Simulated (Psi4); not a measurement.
# A workflow on Cl2 (chlorine), part 2 of 3

Psi4 1.11.

## (4) The doublet cation: a geometry optimisation at UPBE/def2-SVPD (density fitting) (run 3)

Contents of input.dat:

```
memory 1.6 GB

molecule {
  1 2
  Cl     0.878285    -0.292454     0.450312
  Cl    -0.878285     0.292454    -0.450312
  symmetry c1
}

set {
  basis        def2-SVPD
  reference    uks
  geom_maxiter 50
}

result = optimize("pbe")
```

Started as:

```sh
$ psi4 input.dat output.dat -n 1
```

output.dat:

```text
Psi4 1.11 release

gradient() will perform analytic gradient computation.

   => Loading Basis Set <=

    Name: DEF2-SVPD
    Role: ORBITAL
    Keyword: BASIS

         ---------------------------------------------------------
                                   SCF
                              UKS Reference
                        1 Threads,   1525 MiB Core
         ---------------------------------------------------------

  ==> Geometry <==

    Molecular point group: c1
    Full point group: D_inf_h

    Geometry (in Angstrom), charge = 1, multiplicity = 2:

       Center              X                  Y                   Z               Mass
    ------------   -----------------  -----------------  -----------------  -----------------
         CL           1.029414775824    -0.000000000000     0.000000000000    34.968852682000
         CL          -1.029414775824     0.000000000000    -0.000000000000    34.968852682000

  Running in c1 symmetry.

  Rotational constants: A = ************  B =      0.22746  C =      0.22746 [cm^-1]
  Rotational constants: A = ************  B =   6819.06806  C =   6819.06806 [MHz]
  Nuclear repulsion =   74.281143750437479

  Charge       = 1
  Multiplicity = 2
  Electrons    = 33
  Nalpha       = 17
  Nbeta        = 16

  ==> Algorithm <==

  SCF Algorithm Type is DF.
  DIIS enabled.
  MOM disabled.
  Fractional occupation disabled.
  Guess Type is SAD.
  Energy threshold   = 1.00e-08
  Density threshold  = 1.00e-08
  Integral threshold = 1.00e-12

  ==> Primary Basis <==

  Basis Set: DEF2-SVPD
    Blend: DEF2-SVPD
    Number of shells: 22
    Number of basis functions: 54
    Number of Cartesian functions: 58
    Spherical Harmonics?: true
    Max angular momentum: 2

  ==> DFT Potential <==

   => LibXC <=

    Version 7.1.2

   => Composite Functional: PBE <=

    PBE GGA Exchange-Correlation Functional

    Deriv               =              1
    GGA                 =           TRUE
    Meta                =          FALSE

    Exchange Hybrid     =          FALSE
    MP2 Hybrid          =          FALSE

   => Exchange Functionals <=

    1.0000     XC_GGA_X_PBE

   => Correlation Functionals <=

    1.0000     XC_GGA_C_PBE

   => LibXC Density Thresholds  <==

    XC_GGA_C_PBE:  1.00E-12
    XC_GGA_X_PBE:  1.00E-15

   => Molecular Quadrature <=

    Radial Scheme          =       TREUTLER
    Pruning Scheme         =           NONE
    Nuclear Scheme         =       TREUTLER

    Blocking Scheme        =         OCTREE
    BS radius alpha        =              1
    Pruning alpha          =              1
    Radial Points          =             75
    Spherical Points       =            302
    Total Points           =          43508
    Total Blocks           =            400
    Max Points             =            254
    Max Functions          =             53
    Weights Tolerance      =       1.00E-15

   => Loading Basis Set <=

    Name: (DEF2-SVPD AUX)
    Role: JKFIT
    Keyword: DF_BASIS_SCF

  ==> Integral Setup <==

  DFHelper Memory: AOs need 0.007 GiB; user supplied 1.059 GiB.
  SCF_SUBTYPE=INCORE selected. In-core MEM_DF algorithm will be used.
  Using in-core AOs.

  ==> MemDFJK: Density-Fitted J/K Matrices <==

    J tasked:                   Yes
    K tasked:                    No
    wK tasked:                   No
    Memory [MiB]:              1084
    Algorithm:                 Core
    Schwarz Cutoff:           1E-12
    Mask sparsity (%):       0.6173
    Fitting Condition:        1E-10

   => Auxiliary Basis Set <=

  Basis Set: (DEF2-SVPD AUX)
    Blend: DEF2-UNIVERSAL-JKFIT
    Number of shells: 76
    Number of basis functions: 256
    Number of Cartesian functions: 310
    Spherical Harmonics?: true
    Max angular momentum: 4

  Cached 100.0% of DFT collocation blocks in 0.058 [GiB].

  Minimum eigenvalue in the overlap matrix is 2.5867587019E-03.
  Reciprocal condition number of the overlap matrix is 6.2743173573E-04.
    Using symmetric orthogonalization.

  ==> Pre-Iterations <==

  SCF Guess: Superposition of Atomic Densities via on-the-fly atomic UHF (no occupation information).

   -------------------------
    Irrep   Nso     Nmo
   -------------------------
     A         54      54
   -------------------------
    Total      54      54
   -------------------------

  ==> Iterations <==

                           Total Energy        Delta E     RMS |[F,P]|

   @DF-UKS iter SAD:  -919.65321076243731   -9.19653e+02   0.00000e+00
   @DF-UKS iter   1:  -919.27484389234769    3.78367e-01   2.12887e-03 DIIS/ADIIS
   @DF-UKS iter   2:  -919.27511242843207   -2.68536e-04   2.18759e-03 DIIS/ADIIS
   @DF-UKS iter   3:  -919.28291219245807   -7.79976e-03   6.40621e-04 DIIS/ADIIS
   @DF-UKS iter   4:  -919.28183864452546    1.07355e-03   9.55773e-04 DIIS/ADIIS
   @DF-UKS iter   5:  -919.28328923305935   -1.45059e-03   4.72917e-04 DIIS/ADIIS
   @DF-UKS iter   6:  -919.28339153790455   -1.02305e-04   4.18039e-04 DIIS/ADIIS
   @DF-UKS iter   7:  -919.28349968487839   -1.08147e-04   3.52069e-04 DIIS/ADIIS
   @DF-UKS iter   8:  -919.28372535108247   -2.25666e-04   1.34409e-04 DIIS/ADIIS
   @DF-UKS iter   9:  -919.28374526657012   -1.99155e-05   9.33994e-05 DIIS
   @DF-UKS iter  10:  -919.28376382946010   -1.85629e-05   3.92007e-06 DIIS
   @DF-UKS iter  11:  -919.28376386224181   -3.27817e-08   2.74224e-08 DIIS
   @DF-UKS iter  12:  -919.28376386224170    1.13687e-13   3.21005e-08 DIIS
   @DF-UKS iter  13:  -919.28376386224329   -1.59162e-12   9.14677e-09 DIIS
  Energy and wave function converged.

  ==> Post-Iterations <==

[... 6 lines left out ...]
   @S^2 Expected:                7.500000000E-01
[... 42 lines left out ...]
    Final Occupation by Irrep:
[... 12 lines left out ...]
    Two-Electron Energy =                 468.1348412493876481
[... 3 lines left out ...]
    Total Energy =                       -919.2837638622432905
[... 96 lines left out ...]
    Weights Tolerance      =       1.00E-15
[... 42 lines left out ...]
	  Convergence Criteria     1.00e-06 *    3.00e-04 *             o    1.20e-03 *             o~
[... 114 lines left out ...]
   @DF-UKS iter   1:  -919.28596561358165    2.70858e-02   3.62006e-04 DIIS/ADIIS
[... 3 lines left out ...]
   @DF-UKS iter   5:  -919.28619079241810    5.81622e-10   1.09995e-06 DIIS
[... 3 lines left out ...]
   @DF-UKS iter   9:  -919.28619079497435   -2.95586e-12   3.06278e-09 DIIS
[... 11 lines left out ...]
   @S^2 Observed:                7.513007410E-01
[... 10 lines left out ...]
  @DF-UKS Final Energy:  -919.28619079497435
[... 6 lines left out ...]
    DFT Exchange-Correlation Energy =     -55.6782327920186759
[... 26 lines left out ...]
 Dipole X            :         -0.0000000            0.0000000           -0.0000000
[... 75 lines left out ...]
	                                 ==> Convergence Check <==
[... 69 lines left out ...]
    Weights Tolerance      =       1.00E-15
[... 23 lines left out ...]
   @DF-UKS iter   2:  -919.28647389065645    7.58519e-05   4.37388e-04 DIIS/ADIIS
[... 3 lines left out ...]
   @DF-UKS iter   6:  -919.28679455409952    6.63135e-10   6.09134e-07 DIIS
[... 11 lines left out ...]
   @S^2 Expected:                7.500000000E-01
[... 4 lines left out ...]
    Final Occupation by Irrep:
[... 12 lines left out ...]
    Two-Electron Energy =                 472.3130473774190250
[... 3 lines left out ...]
    Total Energy =                       -919.2867945548813395
[... 65 lines left out ...]
    Weights Tolerance      =       1.00E-15
[... 42 lines left out ...]
	  Convergence Criteria     1.00e-06 *    3.00e-04 *             o    1.20e-03 *             o
[... 83 lines left out ...]
   @DF-UKS iter   1:  -919.28683154236955   -8.03798e-03   1.15372e-04 DIIS/ADIIS
[... 3 lines left out ...]
   @DF-UKS iter   5:  -919.28685415557084    3.24781e-09   1.40740e-06 DIIS
[... 11 lines left out ...]
   @Spin Contamination Metric:   1.316987346E-03
[... 3 lines left out ...]
   @S   Observed:                5.000000000E-01
[... 13 lines left out ...]
    One-Electron Energy =               -1413.1271565545453086
[... 3 lines left out ...]
    VV10 Nonlocal Energy =                  0.0000000000000000
[... 26 lines left out ...]
 Dipole Z            :          0.0000000            0.0000000            0.0000000
[... 80 lines left out ...]
	   Step    Total Energy     Delta E     Max Force     RMS Force      Max Disp      RMS Disp
[... 68 lines left out ...]
   @DF-UKS iter   1:  -919.28685758125823    2.41200e-03   3.37737e-05 DIIS
[... 3 lines left out ...]
   @DF-UKS iter   5:  -919.28685951956595   -2.36014e-10   3.70107e-07 DIIS
[... 3 lines left out ...]
  Energy and wave function converged.
[... 11 lines left out ...]
   @S   Expected:                5.000000000E-01
[... 13 lines left out ...]
    Nuclear Repulsion Energy =             78.0842042808991152
[... 3 lines left out ...]
    Empirical Dispersion Energy =           0.0000000000000000
[... 26 lines left out ...]
 Dipole Y            :          0.0000000            0.0000000            0.0000000
[... 76 lines left out ...]
	Measures of convergence in internal coordinates in au.
[... 72 lines left out ...]
   @DF-UKS iter   0:  -919.28614016662016   -9.19286e+02   6.14386e-05
[... 3 lines left out ...]
   @DF-UKS iter   4:  -919.28685987284098    2.93767e-10   4.60769e-07 DIIS
[... 11 lines left out ...]
   @Spin Contamination Metric:   1.318429104E-03
[... 3 lines left out ...]
   @S   Observed:                5.000000000E-01
[... 1 line left out ...]
    Orbital Energies [Eh]
    ---------------------

    Alpha Occupied:

       1A   -101.055328     2A   -101.055248     3A     -9.583555
       4A     -9.583478     5A     -7.417277     6A     -7.417220
       7A     -7.410741     8A     -7.410725     9A     -7.396911
      10A     -7.396895    11A     -1.207675    12A     -1.031160
      13A     -0.763156    14A     -0.706121    15A     -0.676266
      16A     -0.605364    17A     -0.572869

    Alpha Virtual:

      18A     -0.460176    19A     -0.196633    20A     -0.121066
      21A     -0.119911    22A     -0.115530    23A     -0.113327
      24A     -0.113231    25A     -0.108022    26A     -0.102714
[... 8 lines of this table left out ...]
      51A      0.775455    52A      0.796181    53A      0.797343
      54A      1.268355

    Beta Occupied:

       1A   -101.052106     2A   -101.052027     3A     -9.580537
       4A     -9.580458     5A     -7.415355     6A     -7.415296
       7A     -7.401903     8A     -7.401886     9A     -7.394965
      10A     -7.394949    11A     -1.193106    12A     -1.008840
      13A     -0.751791    14A     -0.671053    15A     -0.668994
      16A     -0.563979

    Beta Virtual:

      17A     -0.563200    18A     -0.449574    19A     -0.191436
      20A     -0.115495    21A     -0.111928    22A     -0.111768
      23A     -0.106772    24A     -0.102686    25A     -0.101646
[... 9 lines of this table left out ...]
      53A      0.803317    54A      1.278731

    Final Occupation by Irrep:
              A
    DOCC [    16 ]
    SOCC [     1 ]
    NA   [    17 ]
    NB   [    16 ]

  @DF-UKS Final Energy:  -919.28685987328720

   => Energetics <=

    Nuclear Repulsion Energy =             78.0243994222704771
    One-Electron Energy =               -1413.4008858101417445
    Two-Electron Energy =                 471.7852946505921636
    DFT Exchange-Correlation Energy =     -55.6956681360082015
    Empirical Dispersion Energy =           0.0000000000000000
    VV10 Nonlocal Energy =                  0.0000000000000000
    Total Energy =                       -919.2868598732871988

  UHF NO Occupations:
  HONO-2 :   15  A 1.9997976
  HONO-1 :   16  A 1.9997675
  HONO-0 :   17  A 1.0000000
  LUNO+0 :   18  A 0.0002325
  LUNO+1 :   19  A 0.0002024
  LUNO+2 :   20  A 0.0002023
  LUNO+3 :   21  A 0.0000108

Computation Completed

Properties will be evaluated at   0.000000,   0.000000,   0.000000 [a0]

Properties computed using the SCF density matrix

 Multipole Moments:

 ------------------------------------------------------------------------------------
     Multipole            Electronic (a.u.)      Nuclear  (a.u.)        Total (a.u.)
 ------------------------------------------------------------------------------------

 L = 1.  Multiply by 2.5417464519 to convert [e a0] to [Debye]
 Dipole X            :         -0.0000000            0.0000000           -0.0000000
 Dipole Y            :         -0.0000000            0.0000000           -0.0000000
 Dipole Z            :          0.0000000            0.0000000            0.0000000
 Magnitude           :                                                    0.0000000

 ------------------------------------------------------------------------------------

	total time  =          1 seconds =       0.02 minutes

         ------------------------------------------------------------
                                   SCF GRAD
         ------------------------------------------------------------

  ==> Geometry <==

    Molecular point group: c1
    Full point group: D_inf_h

    Geometry (in Angstrom), charge = 1, multiplicity = 2:

       Center              X                  Y                   Z               Mass
    ------------   -----------------  -----------------  -----------------  -----------------
         CL           0.980028138736    -0.000000000000     0.000000000000    34.968852682000
         CL          -0.980028138736     0.000000000000    -0.000000000000    34.968852682000

  Nuclear repulsion =   78.024399422270477

   => Molecular Quadrature <=

    Radial Scheme          =       TREUTLER
    Pruning Scheme         =           NONE
    Nuclear Scheme         =       TREUTLER

    Blocking Scheme        =         OCTREE
    BS radius alpha        =              1
    Pruning alpha          =              1
    Radial Points          =             75
    Spherical Points       =            302
    Total Points           =          43490
    Total Blocks           =            400
    Max Points             =            250
    Max Functions          =             53
    Weights Tolerance      =       1.00E-15

  -Total Gradient:
     Atom            X                  Y                   Z
    ------   -----------------  -----------------  -----------------
       1        0.000136632437    -0.000000000000     0.000000000000
       2       -0.000136632437     0.000000000000    -0.000000000000

	total time  =          0 seconds =       0.00 minutes

    			-----------------------------------------

    			 OPTKING 3.0: for geometry optimizations

    			        with contributions from

    			-----------------------------------------

	                            ===> Fragment 1 <==

	 Z (Atomic Numbers)          Masses                          Geom
	      17.000000            34.968853          1.85198478 -0.00000000  0.00000000
	      17.000000            34.968853         -1.85198478  0.00000000 -0.00000000

	 - Coordinate -           - BOHR/RAD -       - ANG/DEG -
	 R(1,2)           =         3.703970           1.960056

	        --- Internal Coordinate Step in ANG or DEG, aJ/ANG or AJ/DEG ---
	-------------------------------------------------------------------------------
	           Coordinate      Previous         Force          Change          New
	           ----------      --------        ------          ------        ------
	               R(1,2)       1.96006       -0.00113       -0.00039       1.95967
	-------------------------------------------------------------------------------

	                                 ==> Convergence Check <==

	Measures of convergence in internal coordinates in au.

	Criteria marked as inactive (o), active & met (*), and active & unmet ( ).

	----------------------------------------------------------------------------------------------
	   Step    Total Energy     Delta E     Max Force     RMS Force      Max Disp      RMS Disp
	----------------------------------------------------------------------------------------------
	  Convergence Criteria     1.00e-06 *    3.00e-04 *             o    1.20e-03 *             o
	----------------------------------------------------------------------------------------------
	     6    -919.28685987   -3.53e-07 *    1.37e-04 *    1.37e-04 o    7.34e-04 *    7.34e-04 o  ~
	----------------------------------------------------------------------------------------------

Next Geometry in Ang
	Fragment 1 (Ang)

	   Cl   0.9798338393  -0.0000000000   0.0000000000
	   Cl  -0.9798338393   0.0000000000  -0.0000000000

    Final optimized geometry and variables:
    Molecular point group: c1
    Full point group: D_inf_h

    Geometry (in Angstrom), charge = 1, multiplicity = 2:

    CL           0.980028138736    -0.000000000000     0.000000000000
    CL          -0.980028138736     0.000000000000    -0.000000000000

    Psi4 run time: 0:00:08.08

[set-up sections that repeat, and orbital energies of the middle runs, are left out above]
```

Standard output:

```text
Optimizer: Optimization complete!
```

Run time: 9 s. Hardware: 1 thread of Intel Xeon 6975P-C (Granite Rapids), shared host; peak memory 0.28 GiB.

Steps, from the record of the run:

```tsv
step	energy from the first frame kept (eV)	largest force (eV/Å)
0	0.0000	1.5545
1	-0.0660	0.7940
2	-0.0825	0.2775
3	-0.0841	0.0776
4	-0.0842	0.0236
5	-0.0842	0.0070
```

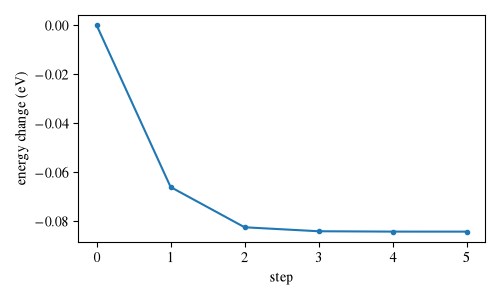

Energy along the run.

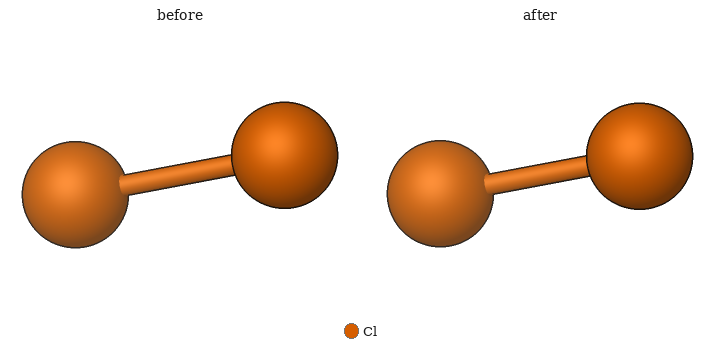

Before and after, at one scale.

After the run. Bond lengths: Cl1–Cl2 1.960 Å.

## (5) The doublet anion: the energy at UPBE/def2-SVPD (density fitting) (run 4)

Contents of calc.inp:

```
memory 1600 MB

molecule {
  -1 2
  Cl     0.878285    -0.292454     0.450312
  Cl    -0.878285     0.292454    -0.450312
  symmetry c1
}

set {
  reference uks
}

result, w = energy('pbe/def2-SVPD', return_wfn=True)
print_variables()
```

Started as:

```sh
$ psi4 calc.inp calc.out -n 1
```

calc.out, shortened:

```text
[...]
  Running in c1 symmetry.
[...]
  Nuclear repulsion =   74.281143750437479
[...]
  Multiplicity = 2
[...]
  Nalpha       = 18
  Nbeta        = 17
[...]
    Number of basis functions: 54
[...]
   @DF-UKS iter   1:  -919.65625428399073   -3.04352e-03   7.44244e-03 DIIS/ADIIS
[...]
   @DF-UKS iter   7:  -919.76174317437631   -4.68701e-08   7.17662e-07 DIIS
[...]
   @S^2 Observed:                7.510775856E-01
[...]
  @DF-UKS Final Energy:  -919.76174317437631
   => Energetics <=
    Nuclear Repulsion Energy =             74.2811437504374794
    One-Electron Energy =               -1426.6692930401495687
    Two-Electron Energy =                 488.9423040879174778
    DFT Exchange-Correlation Energy =     -56.3158979725816593
    Empirical Dispersion Energy =           0.0000000000000000
    VV10 Nonlocal Energy =                  0.0000000000000000
    Total Energy =                       -919.7617431743763063
[...]
```

It took 2.4 s on 1 thread of Intel Xeon 6975P-C (Granite Rapids), shared host; peak memory 0.26 GiB.

[end of part 2 of 3]
